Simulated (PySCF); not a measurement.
# AlBSiH$_{4}$O$_{6}$: geometry relaxation (part 1 of 2)

- system: AlBSiH$_{4}$O$_{6}$, multiplicity 3
- method: PBE0-D3(BJ)/def2-SVP geometry optimisation, gas phase (PySCF 2.14.0)

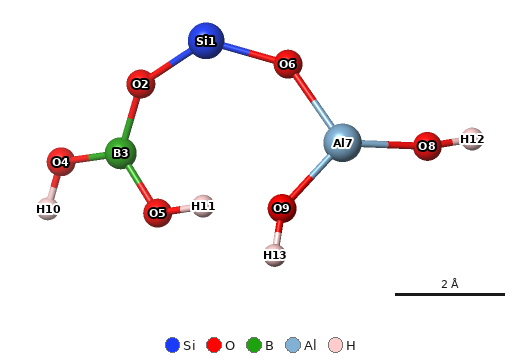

**Figure 1.** The structure as given in the input (ball-and-stick view, seen at a tilt; atoms are numbered from 1 in the order of the input). Sticks mark near contacts. Bond lengths as drawn: Al–O 1.66 to 1.86 Å, B–O 1.33 to 1.37 Å, H–O 0.92 to 0.99 Å and O–Si 1.57 to 1.59 Å.

Summary:

- outcome: converged
- total energy: −1009.556285 hartree
- ⟨S²⟩: 2.002
- dipole moment: 3.94 D
- point group: C1
- hardware: 1 CPU thread, shared host
- wall time: 16 min
- peak memory: 0.79 GiB

The input:
```
{"job": {"xc": "PBE0", "basis": "def2-SVP", "d3": "d3bj", "grid": 2, "kind": "geom", "shake": 0.01}, "charge": 0, "multiplicity": 3}
Si    -2.020694    -0.259718     0.791658
O     -1.817472    -1.063329    -0.560928
B     -0.841769    -1.388504    -1.465902
O     -1.211221    -1.979295    -2.598139
O      0.477153    -1.162393    -1.245322
O     -1.172096     0.960671     1.289088
Al     0.608275     1.323403     1.670674
O      0.987013     2.935887     1.831982
O      1.484968     0.014049     1.070860
H     -0.539572    -2.206680    -3.189191
H      0.740391    -0.689218    -0.412727
H      0.998210     3.877366     1.872574
H      2.317023    -0.379610     0.952777
```

The first line tells a small driver script what to run in PySCF; the rest is the geometry in Å.

Run as:
```bash
OMP_NUM_THREADS=1 python <driver script> task.json out
```

Log:
```
step   0  E = -1009.51711588  max force = 0.068571
step   1  E = -1009.54378350  max force = 0.014379
step   2  E = -1009.54708452  max force = 0.011168
step   3  E = -1009.54682890  max force = 0.009675
step   4  E = -1009.54896409  max force = 0.005328
step   5  E = -1009.54959371  max force = 0.005263
step   6  E = -1009.54993230  max force = 0.008008
step   7  E = -1009.55092481  max force = 0.008011
step   8  E = -1009.55210629  max force = 0.010819
step   9  E = -1009.55323358  max force = 0.005405
step  10  E = -1009.55374384  max force = 0.007371
step  11  E = -1009.55448775  max force = 0.004475
step  12  E = -1009.55481263  max force = 0.003347
step  13  E = -1009.55514789  max force = 0.003457
step  14  E = -1009.55533091  max force = 0.003377
step  15  E = -1009.55567874  max force = 0.002180
step  16  E = -1009.55569007  max force = 0.002653
step  17  E = -1009.55591050  max force = 0.001522
step  18  E = -1009.55596708  max force = 0.001059
step  19  E = -1009.55603284  max force = 0.001745
step  20  E = -1009.55606433  max force = 0.001750
step  21  E = -1009.55608750  max force = 0.000724
step  22  E = -1009.55609755  max force = 0.000578
step  23  E = -1009.55610751  max force = 0.000744
step  24  E = -1009.55611354  max force = 0.001038
step  25  E = -1009.55611994  max force = 0.000815
step  26  E = -1009.55612639  max force = 0.000483
step  27  E = -1009.55613386  max force = 0.001068
step  28  E = -1009.55613682  max force = 0.001717
step  29  E = -1009.55615924  max force = 0.001783
step  30  E = -1009.55619085  max force = 0.000482
step  31  E = -1009.55621536  max force = 0.000704
step  32  E = -1009.55623239  max force = 0.001396
step  33  E = -1009.55625623  max force = 0.001065
step  34  E = -1009.55627618  max force = 0.000309
step  35  E = -1009.55628512  max force = 0.000426
optimisation converged
```

Trajectory as extended XYZ (Å, eV, eV/Å), 36 frames, from step=0 to step=35:
```
13
Properties=species:S:1:pos:R:3:forces:R:3 step=0 energy=-27470.35993
Si   -2.0207   -0.2597    0.7917   -2.3664  -1.0179   1.4689
O    -1.8175   -1.0633   -0.5609    0.2860  -0.9061  -1.9837
B    -0.8418   -1.3885   -1.4659    0.8702   0.1917   0.7158
O    -1.2112   -1.9793   -2.5981   -2.5261  -0.0851   0.2774
O     0.4772   -1.1624   -1.2453    0.5438   0.6148   0.7122
O    -1.1721    0.9607    1.2891    3.5261   2.4089   1.2955
Al    0.6083    1.3234    1.6707   -2.3134   0.4201  -0.5547
O     0.9870    2.9359    1.8320    0.3012  -0.8324   0.0008
O     1.4850    0.0140    1.0709   -1.3316   0.3316  -0.0858
H    -0.5396   -2.2067   -3.1892    1.7756  -0.4335  -1.2384
H     0.7404   -0.6892   -0.4127   -0.3183  -0.5154  -0.6435
H     0.9982    3.8774    1.8726   -0.0741   0.3380   0.0489
H     2.3170   -0.3796    0.9528    1.6270  -0.5147  -0.0134
13
Properties=species:S:1:pos:R:3:forces:R:3 step=1 energy=-27471.08560
Si   -2.0825   -0.3018    0.8533   -0.5403  -0.3761   0.3278
O    -1.8209   -1.0949   -0.5640    0.0347   0.1557  -0.2468
B    -0.8274   -1.4076   -1.4576    0.2753  -0.1593   0.0612
O    -1.2353   -1.9742   -2.6225   -0.3527  -0.0477  -0.0471
O     0.4966   -1.2005   -1.2335   -0.1217  -0.0297  -0.3025
O    -1.1544    0.9748    1.3244   -0.5921   0.2805   0.1778
Al    0.4505    1.3557    1.5887    0.7394   0.3002  -0.7279
O     1.0554    2.8727    1.8128    0.2157   0.0070   0.2541
O     1.4182    0.0886    1.0138    0.0153  -0.4160   0.0678
H    -0.5078   -2.1844   -3.2071    0.2458   0.0044  -0.0376
H     0.7371   -0.7697   -0.3979    0.0609   0.0664   0.2643
H     1.1494    3.8107    1.9067   -0.1367   0.0165   0.0763
H     2.3313   -0.1865    0.9905    0.1565   0.1982   0.1326
13
Properties=species:S:1:pos:R:3:forces:R:3 step=2 energy=-27471.17542
Si   -2.0949   -0.3366    0.8488   -0.1253  -0.1575   0.2459
O    -1.8557   -1.1284   -0.5797    0.0214   0.0783  -0.2644
B    -0.8730   -1.4640   -1.4818   -0.0329  -0.0056   0.1106
O    -1.2925   -2.0046   -2.6573   -0.1133  -0.0336   0.0073
O     0.4537   -1.2713   -1.2676    0.1267   0.1564   0.1809
O    -1.1770    0.9876    1.2321    0.4841   0.5480  -0.0616
Al    0.4623    1.4659    1.3732   -0.1284  -0.5743   0.1454
O     1.1092    2.9012    1.8679    0.0517   0.0888   0.0021
O     1.5010    0.1663    1.0165   -0.3329  -0.2738  -0.2666
H    -0.5488   -2.2072   -3.2295    0.0891  -0.0075  -0.0153
H     0.7069   -0.8775   -0.4111    0.0834  -0.0860  -0.0774
H     1.2004    3.8065    2.1325   -0.1728   0.0525  -0.0096
H     2.4186   -0.0550    1.1635    0.0494   0.2142   0.0028
13
Properties=species:S:1:pos:R:3:forces:R:3 step=3 energy=-27471.16847
Si   -2.1562   -0.2930    0.8651   -0.0042  -0.1605   0.0713
O    -1.8793   -1.0728   -0.5651   -0.1706   0.0642  -0.1708
B    -0.8471   -1.4152   -1.4079    0.3907  -0.0451   0.0995
O    -1.1956   -1.9272   -2.6198   -0.1226  -0.0452  -0.0706
O     0.4682   -1.2553   -1.1014   -0.4975  -0.2906  -0.3832
O    -1.1928    1.0056    1.2334    0.3920   0.3157  -0.0239
Al    0.4683    1.3980    1.2971   -0.3243  -0.0529   0.2158
O     1.0863    2.8359    1.8260    0.2123  -0.0536  -0.0401
O     1.4627    0.1030    0.8189   -0.0691   0.0591   0.3874
H    -0.4121   -2.1341   -3.1376    0.0140   0.0126   0.0426
H     0.6804   -0.8872   -0.2221    0.2294   0.0013  -0.1194
H     1.1388    3.7392    2.1086   -0.1495   0.0246  -0.0062
H     2.3888   -0.1140    0.9123    0.0997   0.1705  -0.0025
13
Properties=species:S:1:pos:R:3:forces:R:3 step=4 energy=-27471.22657
Si   -2.1363   -0.2655    0.8410    0.0156  -0.1321   0.0879
O    -1.8704   -1.0607   -0.5851   -0.0011   0.1169  -0.1211
B    -0.8586   -1.4376   -1.4394    0.0664  -0.0353   0.1016
O    -1.2551   -1.9488   -2.6371   -0.0102  -0.0413  -0.0543
O     0.4676   -1.3167   -1.1677   -0.1626  -0.0471  -0.0064
O    -1.1668    1.0255    1.2266    0.2740   0.2110  -0.0813
Al    0.4900    1.4195    1.3290   -0.2616  -0.1039   0.1909
O     1.0723    2.8681    1.8694    0.2456  -0.0323  -0.0290
O     1.5083    0.1330    0.8831   -0.2048  -0.1735   0.0161
H    -0.4920   -2.1848   -3.1726    0.0129   0.0030   0.0177
H     0.7171   -0.9484   -0.2987    0.1053   0.0377  -0.1134
H     1.0999    3.7714    2.1558   -0.1501   0.0144  -0.0128
H     2.4341   -0.0721    1.0033    0.0707   0.1825   0.0040
13
Properties=species:S:1:pos:R:3:forces:R:3 step=5 energy=-27471.24370
Si   -2.1226   -0.2754    0.8573   -0.0086  -0.1756   0.0117
O    -1.8506   -1.0727   -0.5684    0.0817   0.1575  -0.0404
B    -0.8508   -1.4263   -1.4473   -0.0104  -0.0409   0.0524
O    -1.2709   -1.9914   -2.6132    0.0146  -0.0563  -0.0544
O     0.4796   -1.2397   -1.2429   -0.1104   0.0474  -0.0649
O    -1.1665    1.0281    1.2375   -0.0934   0.1324  -0.0907
Al    0.4805    1.3981    1.3594   -0.0254   0.0647   0.2215
O     1.0835    2.8546    1.8554    0.2707  -0.0295  -0.0065
O     1.4756    0.0845    0.9493   -0.0737  -0.1904  -0.1113
H    -0.5175   -2.2080   -3.1707    0.0011   0.0062   0.0160
H     0.7679   -0.8261   -0.4086    0.0379  -0.0794   0.0780
H     1.1000    3.7665    2.1148   -0.1506   0.0190  -0.0097
H     2.4022   -0.1093    1.0850    0.0665   0.1447  -0.0017
13
Properties=species:S:1:pos:R:3:forces:R:3 step=6 energy=-27471.25291
Si   -2.1168   -0.2494    0.8498    0.0323  -0.1756  -0.0424
O    -1.8320   -1.0369   -0.5811    0.1045   0.2113   0.0063
B    -0.8436   -1.4369   -1.4534   -0.0283  -0.1154   0.0185
O    -1.2777   -1.9676   -2.6322   -0.0243  -0.0094  -0.0079
O     0.4934   -1.3407   -1.2422    0.0680  -0.0165   0.0115
O    -1.1782    1.0617    1.2591   -0.4118   0.0377  -0.0859
Al    0.4612    1.4237    1.3884    0.1489   0.0924   0.0670
O     1.1000    2.8590    1.9044    0.2698  -0.0088   0.0219
O     1.4383    0.1236    0.9020    0.1531  -0.3488  -0.0733
H    -0.5253   -2.2218   -3.1753   -0.0102   0.0065   0.0146
H     0.8245   -0.9697   -0.4042   -0.1956   0.1430   0.0455
H     1.0905    3.7688    2.1725   -0.1589   0.0288   0.0074
H     2.3758   -0.0310    1.0197    0.0525   0.1549   0.0168
13
Properties=species:S:1:pos:R:3:forces:R:3 step=7 energy=-27471.27992
Si   -2.1214   -0.1947    0.8072    0.1014  -0.0906  -0.0119
O    -1.8454   -0.9717   -0.6309   -0.0753   0.1873  -0.0791
B    -0.8719   -1.4350   -1.4841   -0.0190  -0.1499  -0.0346
O    -1.2813   -1.9874   -2.6643   -0.1096   0.0668   0.1452
O     0.4576   -1.3774   -1.2375    0.3157   0.0736   0.1904
O    -1.1503    1.0883    1.2471   -0.1547  -0.1470  -0.0804
Al    0.5095    1.3818    1.4371   -0.2434   0.1424  -0.1657
O     1.1048    2.8378    1.9572    0.4119  -0.0432   0.0786
O     1.5099    0.1108    0.9034    0.0169  -0.1374   0.0770
H    -0.5124   -2.2789   -3.1643   -0.0281   0.0110   0.0037
H     0.7657   -0.9918   -0.3962   -0.0601   0.0418  -0.0916
H     0.9845    3.7435    2.2150   -0.1672   0.0196   0.0196
H     2.4606    0.0576    1.0179    0.0116   0.0258  -0.0513
13
Properties=species:S:1:pos:R:3:forces:R:3 step=8 energy=-27471.31207
Si   -2.1386   -0.1660    0.7372    0.0870  -0.0544   0.0542
O    -1.8250   -0.9531   -0.6843   -0.1002   0.2920   0.1367
B    -0.8503   -1.4609   -1.5053   -0.1884  -0.1310  -0.1170
O    -1.2979   -2.0869   -2.6338    0.1361   0.0185   0.1139
O     0.4796   -1.3655   -1.2785    0.2055   0.0673   0.0843
O    -1.1886    1.1245    1.2082    0.3552   0.0605  -0.0309
Al    0.4838    1.4209    1.4350   -0.5563  -0.2740  -0.1933
O     1.1751    2.7913    2.0692    0.2676   0.0563   0.0574
O     1.4880    0.1545    0.8744   -0.0460   0.0119   0.0266
H    -0.5424   -2.4086   -3.1341   -0.0063  -0.0313  -0.0758
H     0.7729   -0.9083   -0.4688    0.0271  -0.0219  -0.0073
H     1.0131    3.6711    2.3912   -0.1706   0.0501   0.0250
H     2.4407    0.1699    0.9970   -0.0107  -0.0441  -0.0736
13
Properties=species:S:1:pos:R:3:forces:R:3 step=9 energy=-27471.34275
Si   -2.1216   -0.1334    0.7240    0.0648  -0.0591   0.0502
O    -1.7934   -0.8891   -0.7071   -0.0460   0.2737   0.1170
B    -0.8250   -1.4427   -1.5084   -0.1425  -0.1533  -0.0599
O    -1.3024   -2.0807   -2.6174    0.2779  -0.0094   0.0413
O     0.5100   -1.3831   -1.2782   -0.0339   0.0288  -0.0403
O    -1.1811    1.1684    1.1828    0.0027   0.0094  -0.0628
Al    0.4847    1.4099    1.4148   -0.2176  -0.2496  -0.0425
O     1.1851    2.7605    2.1016    0.2644   0.0728   0.0345
O     1.4808    0.1189    0.8789   -0.0163   0.2306   0.0362
H    -0.5639   -2.4381   -3.1205   -0.0403  -0.0175  -0.0512
H     0.8146   -0.9165   -0.4786    0.0075  -0.0111   0.0513
H     0.8889    3.6040    2.4333   -0.1243   0.0223   0.0048
H     2.4334    0.2047    0.9825    0.0035  -0.1376  -0.0788
13
Properties=species:S:1:pos:R:3:forces:R:3 step=10 energy=-27471.35663
Si   -2.1022   -0.1095    0.7179   -0.0381  -0.0976   0.0961
O    -1.7692   -0.8240   -0.7275   -0.0496   0.0201  -0.2876
B    -0.8192   -1.4365   -1.5168    0.2014  -0.0855   0.0348
O    -1.2634   -2.1017   -2.6211   -0.1057   0.0453   0.0804
O     0.5140   -1.3944   -1.2692   -0.0155   0.0422  -0.0212
O    -1.1908    1.2109    1.1777   -0.2166   0.1159  -0.0416
Al    0.4675    1.4237    1.4167    0.2875  -0.3790   0.0276
O     1.2353    2.7264    2.1540   -0.0476   0.1011  -0.0014
O     1.4470    0.1186    0.8722    0.0178   0.3171  -0.0317
H    -0.5238   -2.4782   -3.1089   -0.0210   0.0458   0.0652
H     0.8111   -0.9032   -0.4813    0.0052  -0.0165   0.0841
H     0.8020    3.5128    2.4868    0.0124   0.0533   0.0268
H     2.4021    0.2380    0.9070   -0.0303  -0.1621  -0.0317
13
Properties=species:S:1:pos:R:3:forces:R:3 step=11 energy=-27471.37687
Si   -2.1064   -0.1093    0.7189   -0.0280  -0.1040   0.1133
O    -1.7740   -0.8010   -0.7371    0.0187   0.0349  -0.2301
B    -0.8072   -1.4196   -1.5034    0.1423  -0.0322   0.1203
O    -1.2568   -2.0516   -2.6209   -0.0251  -0.0456  -0.0630
O     0.5217   -1.4113   -1.2234   -0.1698  -0.0085  -0.0568
O    -1.1834    1.1992    1.1832   -0.0906   0.0887   0.0115
Al    0.4812    1.3963    1.4210    0.1945  -0.0495   0.0354
O     1.2019    2.7447    2.1316   -0.0114  -0.0052  -0.0171
O     1.4654    0.1085    0.8585    0.0009   0.1972   0.0298
H    -0.5257   -2.4400   -3.1110    0.0042   0.0216   0.0380
H     0.8111   -0.9364   -0.4215   -0.0012   0.0085   0.0249
H     0.7572    3.5339    2.4455    0.0079  -0.0415  -0.0116
H     2.4253    0.1694    0.8661   -0.0426  -0.0643   0.0054
13
Properties=species:S:1:pos:R:3:forces:R:3 step=12 energy=-27471.38572
Si   -2.0964   -0.0814    0.6878    0.0184  -0.0749   0.1112
O    -1.7679   -0.7543   -0.7803   -0.0064   0.0809  -0.1721
B    -0.8106   -1.4235   -1.5153    0.0161  -0.0163   0.1313
O    -1.2650   -2.0575   -2.6290   -0.0094  -0.0498  -0.0609
O     0.5088   -1.4619   -1.2071   -0.0198   0.0283   0.0482
O    -1.1713    1.2198    1.1751    0.0085   0.0355   0.0100
Al    0.4974    1.4058    1.4307    0.0486   0.0166   0.0016
O     1.1975    2.7451    2.1823   -0.0255  -0.0315  -0.0179
O     1.4899    0.1485    0.8304   -0.0314   0.0562  -0.0166
H    -0.5381   -2.4809   -3.0947    0.0200  -0.0046  -0.0046
H     0.8008   -0.9717   -0.4143   -0.0186   0.0057  -0.0474
H     0.7153    3.5076    2.5069    0.0204  -0.0149   0.0031
H     2.4498    0.1875    0.8352   -0.0208  -0.0312   0.0141
13
Properties=species:S:1:pos:R:3:forces:R:3 step=13 energy=-27471.39484
Si   -2.0702   -0.0581    0.6504    0.0454  -0.0568   0.0903
O    -1.7670   -0.6882   -0.8475   -0.0499   0.1284  -0.1362
B    -0.8216   -1.4236   -1.5351   -0.0760  -0.0370   0.1559
O    -1.2687   -2.0956   -2.6291   -0.0482  -0.0075  -0.0313
O     0.4832   -1.4974   -1.1878    0.1706   0.0563   0.0920
O    -1.1555    1.2407    1.1699    0.0433  -0.0080  -0.0334
Al    0.5149    1.4310    1.4340   -0.0562   0.1365   0.0740
O     1.1954    2.7405    2.2550   -0.0375  -0.0427  -0.0346
O     1.5053    0.2131    0.7809   -0.0555  -0.1778  -0.1386
H    -0.5413   -2.5598   -3.0523    0.0311  -0.0227  -0.0301
H     0.7754   -0.9627   -0.4245   -0.0314  -0.0082  -0.0586
H     0.6983    3.4767    2.6162    0.0204  -0.0147   0.0020
H     2.4622    0.1662    0.7774    0.0440   0.0542   0.0486
13
Properties=species:S:1:pos:R:3:forces:R:3 step=14 energy=-27471.39982
Si   -2.0569   -0.0572    0.6432    0.0360  -0.0531   0.0833
O    -1.7661   -0.6670   -0.8672   -0.0453   0.1240  -0.0818
B    -0.8228   -1.4226   -1.5366   -0.0489  -0.0106   0.0783
O    -1.2742   -2.1090   -2.6209    0.0037  -0.0195  -0.0039
O     0.4831   -1.4918   -1.1895    0.0915   0.0228   0.0457
O    -1.1526    1.2483    1.1657    0.0176  -0.0004  -0.0383
Al    0.5168    1.4362    1.4343   -0.0267   0.0788   0.0602
O     1.2025    2.7326    2.2710   -0.0520  -0.0270  -0.0302
O     1.5022    0.2194    0.7719   -0.0431  -0.1737  -0.1489
H    -0.5480   -2.5800   -3.0396    0.0112  -0.0156  -0.0199
H     0.7747   -0.9420   -0.4375   -0.0125   0.0000  -0.0130
H     0.6933    3.4566    2.6395    0.0284   0.0144   0.0170
H     2.4584    0.1595    0.7731    0.0401   0.0598   0.0515
13
Properties=species:S:1:pos:R:3:forces:R:3 step=15 energy=-27471.40928
Si   -2.0212   -0.0765    0.6409    0.0028  -0.0411   0.0360
O    -1.7870   -0.6230   -0.9090   -0.0093   0.1121   0.0195
B    -0.8386   -1.4076   -1.5414    0.0390  -0.0974  -0.0583
O    -1.2878   -2.1466   -2.5951    0.0870   0.0234   0.0496
O     0.4701   -1.4576   -1.1941   -0.1061  -0.0264  -0.0667
O    -1.1448    1.2497    1.1612   -0.0538   0.0211  -0.0557
Al    0.5229    1.4444    1.4235    0.0083  -0.0629   0.0383
O     1.2218    2.7119    2.2851   -0.0091   0.0346  -0.0029
O     1.4928    0.2248    0.7371   -0.0015  -0.0773  -0.0928
H    -0.5554   -2.6261   -2.9962   -0.0451   0.0162   0.0182
H     0.7591   -0.8800   -0.4636    0.0537   0.0154   0.0643
H     0.7313    3.4314    2.6851    0.0160   0.0291   0.0218
H     2.4469    0.1382    0.7742    0.0182   0.0534   0.0288
13
Properties=species:S:1:pos:R:3:forces:R:3 step=16 energy=-27471.40959
Si   -1.9772   -0.0581    0.6061   -0.0211   0.0137   0.0190
O    -1.7601   -0.5400   -0.9708    0.0910   0.0272   0.0650
B    -0.8499   -1.4057   -1.5590   -0.0443  -0.0414  -0.1318
O    -1.3369   -2.1614   -2.5839    0.1188   0.0066   0.0612
O     0.4538   -1.5154   -1.2069   -0.0112   0.0515   0.0463
O    -1.1277    1.2789    1.1445   -0.0703   0.0073  -0.0308
Al    0.5379    1.4600    1.4340    0.0578  -0.1364  -0.0334
O     1.2237    2.7039    2.3423   -0.0481   0.0393   0.0140
O     1.5169    0.2588    0.7206   -0.0047  -0.0682  -0.0995
H    -0.6305   -2.6946   -2.9641   -0.0526   0.0194   0.0188
H     0.7848   -0.9200   -0.5085   -0.0482   0.0130   0.0386
H     0.7047    3.3928    2.7618    0.0454   0.0266   0.0184
H     2.4709    0.1837    0.7915   -0.0126   0.0414   0.0140
13
Properties=species:S:1:pos:R:3:forces:R:3 step=17 energy=-27471.41559
Si   -2.0015   -0.0668    0.6255   -0.0211  -0.0347   0.0015
O    -1.7809   -0.5696   -0.9432    0.0592   0.0500   0.0456
B    -0.8493   -1.4022   -1.5451    0.0060  -0.0494  -0.0709
O    -1.3136   -2.1505   -2.5843    0.0382   0.0058   0.0250
O     0.4541   -1.4890   -1.1885   -0.0554   0.0070   0.0143
O    -1.1397    1.2659    1.1520   -0.0162   0.0347  -0.0124
Al    0.5301    1.4427    1.4224    0.0118  -0.0783  -0.0246
O     1.2336    2.6941    2.3065   -0.0290   0.0099  -0.0035
O     1.5030    0.2361    0.7037    0.0018   0.0247   0.0054
H    -0.5961   -2.6646   -2.9680   -0.0212   0.0085   0.0107
H     0.7686   -0.9060   -0.4715    0.0066   0.0099   0.0121
H     0.7424    3.4032    2.7250    0.0290   0.0082   0.0089
H     2.4595    0.1896    0.7728   -0.0096   0.0037  -0.0121
```

Hardware used: one thread of Arm Neoverse V1. The machine was shared with other jobs.
